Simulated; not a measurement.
## GdBi: a changed input and its effect

System: GdBi (Pm-3m, 2 atoms in the cell).
Method of the first run: DFT PBE, scalar-relativistic, plane waves, PAW, spin-polarised.

The structure was built on a prototype by a generator; it need not be a known phase. Text and figures count atoms from 1; the logs count them from 0 in places.

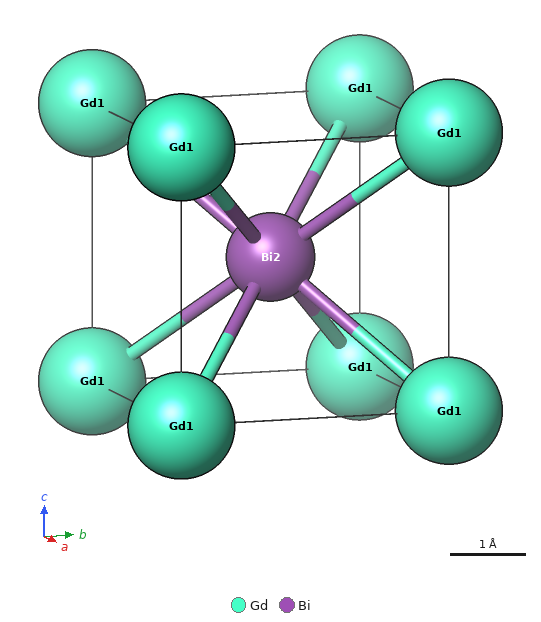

The input geometry (ball-and-stick view of the cell of the calculation, seen slightly off an axis; atoms are numbered from 1 in the order of the input). An atom can appear more than once, as a periodic image. Near neighbours in the periodic cell (some may lie outside the picture): Gd has 8 Bi at 3.29 Å; Bi has 8 Gd at 3.29 Å.

### Input, the first run
```yaml
crystal:
  lattice:
    - [3.7953020612, 0.0, 0.0]
    - [0.0, 3.7953020612, 0.0]
    - [0.0, 0.0, 3.7953020612]
  atoms:
    - { symbol: Gd, position: [0.0, 0.0, 0.0], spin: 7.0 }
    - { symbol: Bi, position: [0.5, 0.5, 0.5] }
basis:
  ecutwfc: 420
  ecutrho_ratio: 4
kpoints:
  mp_grid: { grid: [10, 10, 10] }
hamiltonian:
  xc: pbe
scf:
  occupations: { method: gaussian, width: 0.05 }
output:
  forces: true
  stress: true
  eigenvalues: true
  populations: true
magnetization:
  spin_polarized: true
```

Command:
```bash
dft run input.yaml --threads 2 --pin off --max-ram 2662MiB --backend cpu --events-out ev --progress --plain --runs-dir out
```

Hardware: 2 threads of Arm Neoverse V2, 24 GiB of memory available, shared host.

### Output, shortened to warnings, some set-up lines, iterations and results (the first run)
```
Basis set: ecut = 420 eV, 1045 PW (Γ), exchange–correlation on 54×54×54 points (8 copies of the dense FFT grid, shifted against one another)
Symmetry: 48 space group operations
k-points: 56 of 1000
Initial density: superposition of atomic densities (chi_scale 0.1, normalization cell, long waves kept (reshape's long-wave potential 0.00 eV rms))
[...]
SCF iter   1: F=—  HF=-21730.846888 eV  |F-HF|=—  |Δ(HF+E_count)|=         —  Δρ=3.16e-2 (↑3.16e-2 ↓2.08e-2)  dr2=3.08e0  dr2_m=5.50e-2  M=7.264 μB ∫|m|=7.271 μB  β_m=0.30  …
SCF iter   2: F=—  HF=-21730.303351 eV  |F-HF|=—  |Δ(HF+E_count)|=   5.44e-1  Δρ=1.85e-2 (↑1.85e-2 ↓1.51e-2)  dr2=1.16e0  dr2_m=2.85e-2  M=7.197 μB ∫|m|=7.223 μB  β_m=0.45  …
SCF iter   3: F=—  HF=-21730.016043 eV  |F-HF|=—  |Δ(HF+E_count)|=   2.87e-1  Δρ=7.75e-3 (↑7.30e-3 ↓7.75e-3)  dr2=1.39e-1  dr2_m=1.14e-2  M=7.094 μB ∫|m|=7.196 μB  β_m=0.51  …
SCF iter   4: F=—  HF=-21730.008688 eV  |F-HF|=—  |Δ(HF+E_count)|=   7.36e-3  Δρ=6.46e-3 (↑1.63e-3 ↓6.46e-3)  dr2=1.69e-2  dr2_m=5.91e-3  M=7.073 μB ∫|m|=7.228 μB  β_m=0.76  …
SCF iter   5: F=—  HF=-21730.060469 eV  |F-HF|=—  |Δ(HF+E_count)|=   5.18e-2  Δρ=4.66e-3 (↑8.92e-4 ↓4.66e-3)  dr2=1.02e-2  dr2_m=3.43e-3  M=7.124 μB ∫|m|=7.297 μB  β_m=0.88  …
SCF iter   6: F=—  HF=-21730.077115 eV  |F-HF|=—  |Δ(HF+E_count)|=         —  Δρ=7.96e-4 (↑7.96e-4 ↓7.55e-4)  dr2=1.03e-3  dr2_m=1.15e-4  M=7.216 μB ∫|m|=7.394 μB  β_m=0.88  …
SCF iter   7: F=—  HF=-21730.077886 eV  |F-HF|=—  |Δ(HF+E_count)|=   7.71e-4  Δρ=5.64e-4 (↑4.49e-4 ↓5.64e-4)  dr2=6.29e-4  dr2_m=2.72e-5  M=7.225 μB ∫|m|=7.399 μB  β_m=0.94  …
SCF iter   8: F=—  HF=-21730.077992 eV  |F-HF|=—  |Δ(HF+E_count)|=   1.06e-4  Δρ=3.09e-4 (↑3.09e-4 ↓1.02e-4)  dr2=5.30e-5  dr2_m=9.24e-6  M=7.226 μB ∫|m|=7.401 μB  β_m=0.82  …
SCF iter   9: F=—  HF=-21730.077929 eV  |F-HF|=—  |Δ(HF+E_count)|=   6.28e-5  Δρ=1.16e-4 (↑8.63e-5 ↓1.16e-4)  dr2=1.20e-5  dr2_m=2.60e-6  M=7.224 μB ∫|m|=7.400 μB  β_m=0.75  …
SCF iter  10: F=—  HF=-21730.077919 eV  |F-HF|=—  |Δ(HF+E_count)|=   9.93e-6  Δρ=3.97e-5 (↑3.88e-5 ↓3.97e-5)  dr2=8.62e-7  dr2_m=5.23e-7  M=7.222 μB ∫|m|=7.399 μB  β_m=0.87  …
SCF iter  11: F=—  HF=-21730.077922 eV  |F-HF|=—  |Δ(HF+E_count)|=   3.37e-6  Δρ=1.30e-5 (↑1.30e-5 ↓1.12e-5)  dr2=7.52e-8  dr2_m=5.15e-8  M=7.221 μB ∫|m|=7.398 μB  β_m=0.93  …
SCF iter  12: F=—  HF=-21730.077923 eV  |F-HF|=—  |Δ(HF+E_count)|=   3.58e-7  Δρ=5.73e-6 (↑4.43e-6 ↓5.73e-6)  dr2=1.58e-8  dr2_m=8.95e-9  M=7.221 μB ∫|m|=7.398 μB  β_m=0.97  …
SCF iter  13: F=-21730.077923 eV  HF=-21730.077923 eV  |F-HF|=6.10e-9  |Δ(HF+E_count)|=   6.56e-8  Δρ=5.90e-6 (↑1.74e-6 ↓5.90e-6)  dr2=1.44e-8  dr2_m=5.80e-9  M=7.221 μB …
SCF 1 converged in 13 iterations: F = -21730.077923 eV  dr2 = 1.44e-8
SCF converged after 13 iterations
Magnetization: 7.2206 μB (20.1103 up, 12.8897 down)
Absolute magnetization: 7.3997 μB (∫|ρ↑−ρ↓|, with the PAW one-centre terms)
Spin contamination: 0.0852 ħ² per cell (⟨S²⟩ above its minimum at these occupations)
Per-site moments (μB) at R_I (Å): [(7.087433460015272, 1.35581655001429), (-0.07724301246113138, 1.35581655001429)]
Free energy (F): -21730.077923 eV
Harris-Foulkes:  -21730.077923 eV  (|F-HF|=6.10e-9)
Internal energy: -21730.075084 eV  (E = F + TS)
E sigma→0 (E₀):  -21730.076503 eV
Entropy (-TS):   -0.002839 eV (-1.420 meV/atom)
Fermi energy:    14.474283 eV
--- Per-component energies (eV) ---
  E_band       = -25.084559
  E_kinetic    = 709.343709
  E_local      = -3232.567654  (includes V_loc(G=0)·N_el)
  E_nonlocal   = 850.652192
  E_hartree    = 1219.399428
  E_xc         = -385.435981
  E_vxc        = -398.758458  (∫ρ·V_xc dr)
  E_paw        = -17114.996532  (= ΣΔE_a)
  E_vpaw       = -392.545946  (= ΣTr[D̂ρ^β])
  E_aug_tail   = -0.000436  (compensation charges beyond the density's cutoff)
  E_ewald      = -3776.469809
  E_smearing   = -0.002839  (= −TS)
  E_closure    = -0.000000  (closes the sum)
  Σ components = -21730.077923   (vs F -21730.077923, Δ=0.00e0)
--- Forces (eV/Å), atoms counted from 1 ---
  atom   1  Gd     0.00000000    -0.00000000     0.00000000
  atom   2  Bi     0.00000000    -0.00000000    -0.00000000
  max |Σ_I F_I| component: 1.05e-28 eV/Å
--- Stress (GPa, compression-positive) ---
        6.300142      -0.000000      -0.000000
        0.000000       6.300142       0.000000
       -0.000000       0.000000       6.300142
  P = ⅓ Tr σ = 6.3001 GPa (63.001 kbar)
--- Löwdin populations: 2 sites ---
  site symbol       q [e]    m [muB]
     0     Gd     17.7517     7.3433
     1     Bi     15.1941    -0.1275
  spilling = 0.001643 (of n_electrons = 33.000000)
```

The input of the second run differs as follows (lines with − go, lines with + come):
```diff
-    - [3.7953020612, 0.0, 0.0]
-    - [0.0, 3.7953020612, 0.0]
-    - [0.0, 0.0, 3.7953020612]
+    - [3.8477104607, 0.0, 0.0]
+    - [0.0, 3.8477104607, 0.0]
+    - [0.0, 0.0, 3.8477104607]
-    - { symbol: Gd, position: [0.0, 0.0, 0.0], spin: 7.0 }
+    - { symbol: Gd, position: [0.0, 0.0, 0.0], spin: 7.8 }
```

Predict how the results change.

With the same functional and potentials, the second run lies 34.4 meV per atom lower. The pressure goes from 6.30 to 3.40 GPa. The volume per atom goes from 27.33 to 28.48 Å³. The number of SCF iterations is the same. The plane waves at Γ go from 1045 to 1141.

### Output, shortened to warnings, some set-up lines, iterations and results (the second run)
```
Warning: where an SCF of this run starts from atoms to list the orders of its open shells, Gd (site 0, from 0) starts with 6.64 μB on its 4f shell and 0.64 μB on its 5d shell, in the place of the 7.80 μB that the deck gives it: its open shells can hold no more by Hund's first rule. To start from spheres of the given moment, type scf.initial_density.shell_occupations: []
Basis set: ecut = 420 eV, 1141 PW (Γ), exchange–correlation on 54×54×54 points (8 copies of the dense FFT grid, shifted against one another)
Symmetry: 48 space group operations
k-points: 56 of 1000
Initial density: superposition of atomic densities (chi_scale 0.1, normalization cell, long waves kept (reshape's long-wave potential 0.00 eV rms))
[...]
SCF iter   1: F=—  HF=-21730.914562 eV  |F-HF|=—  |Δ(HF+E_count)|=         —  Δρ=3.02e-2 (↑3.02e-2 ↓2.12e-2)  dr2=3.15e0  dr2_m=4.85e-2  M=7.399 μB ∫|m|=7.403 μB  β_m=0.30  …
SCF iter   2: F=—  HF=-21730.364446 eV  |F-HF|=—  |Δ(HF+E_count)|=   5.50e-1  Δρ=1.74e-2 (↑1.74e-2 ↓1.52e-2)  dr2=1.18e0  dr2_m=2.70e-2  M=7.282 μB ∫|m|=7.306 μB  β_m=0.44  …
SCF iter   3: F=—  HF=-21730.081868 eV  |F-HF|=—  |Δ(HF+E_count)|=   2.83e-1  Δρ=7.94e-3 (↑6.95e-3 ↓7.94e-3)  dr2=1.32e-1  dr2_m=1.27e-2  M=7.103 μB ∫|m|=7.216 μB  β_m=0.51  …
SCF iter   4: F=—  HF=-21730.080354 eV  |F-HF|=—  |Δ(HF+E_count)|=   1.51e-3  Δρ=6.29e-3 (↑1.94e-3 ↓6.29e-3)  dr2=1.67e-2  dr2_m=6.38e-3  M=7.054 μB ∫|m|=7.221 μB  β_m=0.75  …
SCF iter   5: F=—  HF=-21730.129830 eV  |F-HF|=—  |Δ(HF+E_count)|=   4.95e-2  Δρ=4.51e-3 (↑8.69e-4 ↓4.51e-3)  dr2=1.08e-2  dr2_m=3.28e-3  M=7.096 μB ∫|m|=7.282 μB  β_m=0.88  …
SCF iter   6: F=—  HF=-21730.146142 eV  |F-HF|=—  |Δ(HF+E_count)|=         —  Δρ=7.09e-4 (↑7.09e-4 ↓6.08e-4)  dr2=7.97e-4  dr2_m=7.86e-5  M=7.172 μB ∫|m|=7.371 μB  β_m=0.88  …
SCF iter   7: F=—  HF=-21730.146715 eV  |F-HF|=—  |Δ(HF+E_count)|=   5.72e-4  Δρ=5.07e-4 (↑4.13e-4 ↓5.07e-4)  dr2=5.60e-4  dr2_m=1.57e-5  M=7.176 μB ∫|m|=7.375 μB  β_m=0.94  …
SCF iter   8: F=—  HF=-21730.146839 eV  |F-HF|=—  |Δ(HF+E_count)|=   1.24e-4  Δρ=2.92e-4 (↑2.92e-4 ↓9.05e-5)  dr2=5.80e-5  dr2_m=8.70e-6  M=7.176 μB ∫|m|=7.375 μB  β_m=0.82  …
SCF iter   9: F=—  HF=-21730.146737 eV  |F-HF|=—  |Δ(HF+E_count)|=   1.02e-4  Δρ=1.08e-4 (↑6.43e-5 ↓1.08e-4)  dr2=1.00e-5  dr2_m=2.18e-6  M=7.175 μB ∫|m|=7.374 μB  β_m=0.80  …
SCF iter  10: F=—  HF=-21730.146717 eV  |F-HF|=—  |Δ(HF+E_count)|=   2.04e-5  Δρ=2.67e-5 (↑2.63e-5 ↓2.67e-5)  dr2=3.03e-7  dr2_m=2.69e-7  M=7.173 μB ∫|m|=7.373 μB  β_m=0.90  …
SCF iter  11: F=—  HF=-21730.146719 eV  |F-HF|=—  |Δ(HF+E_count)|=   2.46e-6  Δρ=9.16e-6 (↑9.16e-6 ↓7.74e-6)  dr2=6.72e-8  dr2_m=2.23e-8  M=7.173 μB ∫|m|=7.373 μB  β_m=0.95  …
SCF iter  12: F=—  HF=-21730.146719 eV  |F-HF|=—  |Δ(HF+E_count)|=   1.82e-7  Δρ=3.24e-6 (↑2.62e-6 ↓3.24e-6)  dr2=6.01e-9  dr2_m=3.18e-9  M=7.173 μB ∫|m|=7.373 μB  β_m=0.97  …
SCF iter  13: F=-21730.146719 eV  HF=-21730.146719 eV  |F-HF|=1.41e-8  |Δ(HF+E_count)|=   2.75e-8  Δρ=6.46e-6 (↑1.63e-6 ↓6.46e-6)  dr2=1.81e-8  dr2_m=6.53e-9  M=7.172 μB …
SCF 1 converged in 13 iterations: F = -21730.146719 eV  dr2 = 1.81e-8
SCF converged after 13 iterations
Magnetization: 7.1725 μB (20.0862 up, 12.9138 down)
Absolute magnetization: 7.3749 μB (∫|ρ↑−ρ↓|, with the PAW one-centre terms)
Spin contamination: 0.0952 ħ² per cell (⟨S²⟩ above its minimum at these occupations)
Per-site moments (μB) at R_I (Å): [(7.070202423611714, 1.374538689716497), (-0.08771463016080774, 1.374538689716497)]
Free energy (F): -21730.146719 eV
Harris-Foulkes:  -21730.146719 eV  (|F-HF|=1.41e-8)
Internal energy: -21730.144324 eV  (E = F + TS)
E sigma→0 (E₀):  -21730.145522 eV
Entropy (-TS):   -0.002395 eV (-1.198 meV/atom)
Fermi energy:    13.803585 eV
--- Per-component energies (eV) ---
  E_band       = -47.615749
  E_kinetic    = 707.039624
  E_local      = -3312.054766  (includes V_loc(G=0)·N_el)
  E_nonlocal   = 851.602332
  E_hartree    = 1248.207554
  E_xc         = -384.467327
  E_vxc        = -397.457168  (∫ρ·V_xc dr)
  E_paw        = -17115.439545  (= ΣΔE_a)
  E_vpaw       = -393.152637  (= ΣTr[D̂ρ^β])
  E_aug_tail   = -0.000442  (compensation charges beyond the density's cutoff)
  E_ewald      = -3725.031755
  E_smearing   = -0.002395  (= −TS)
  E_closure    = 0.000000  (closes the sum)
  Σ components = -21730.146719   (vs F -21730.146719, Δ=0.00e0)
--- Forces (eV/Å), atoms counted from 1 ---
  atom   1  Gd    -0.00000000     0.00000000    -0.00000000
  atom   2  Bi     0.00000000    -0.00000000    -0.00000000
  max |Σ_I F_I| component: 6.55e-29 eV/Å
--- Stress (GPa, compression-positive) ---
        3.397707       0.000000       0.000000
        0.000000       3.397707       0.000000
        0.000000       0.000000       3.397707
  P = ⅓ Tr σ = 3.3977 GPa (33.977 kbar)
--- Löwdin populations: 2 sites ---
  site symbol       q [e]    m [muB]
     0     Gd     17.6984     7.3094
     1     Bi     15.2463    -0.1415
  spilling = 0.001674 (of n_electrons = 33.000000)
```

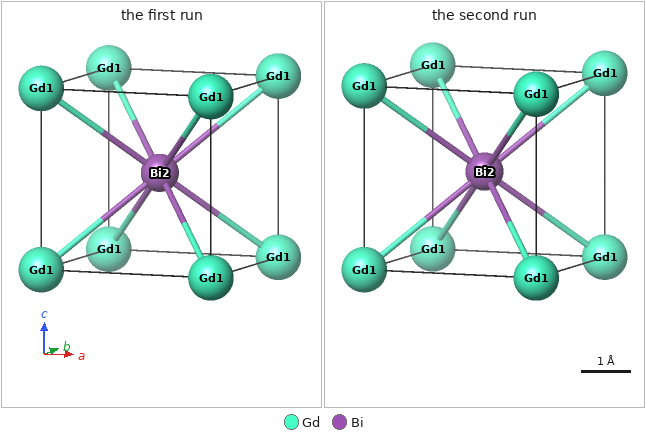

The two input geometries at one scale (ball-and-stick view of the cell of the calculation, seen slightly off an axis). The atoms keep their places relative to the cell (all moves are under 0.005 Å). The drawn cell changes as follows: a = b = c 3.795 → 3.848 Å (+1.4 %); the volume changes by +4.2 %. Among the contacts that change: Gd1–Bi2 3.287 → 3.332 Å.

### The two runs side by side

| quantity | the first run | the second run |
| --- | --- | --- |
| outcome | converged | converged |
| free energy per atom (eV) | −10865.0390 | −10865.0734 |
| energy per atom, smearing taken to zero (eV) | −10865.0383 | −10865.0728 |
| gap on the mesh (eV) | 0.00 | 0.00 |
| net moment of the cell (μB) | 7.22 | 7.17 |
| absolute moment of the cell (μB) | 7.40 | 7.37 |
| pressure (GPa) | 6.30 | 3.40 |
| volume per atom (Å³) | 27.33 | 28.48 |
| largest force (eV/Å) | 0.000 | 0.000 |
| SCF iterations | 13 | 13 |
| irreducible k-points | 56 | 56 |
| plane waves at Γ | 1045 | 1141 |
| wall time (shared host) | 7 s | 7.2 s |

For both runs: Spin–orbit coupling is left out, which matters for Bi. For the first run: The cell is under a pressure of 6.3 GPa at this level, so it is not at its equilibrium volume.
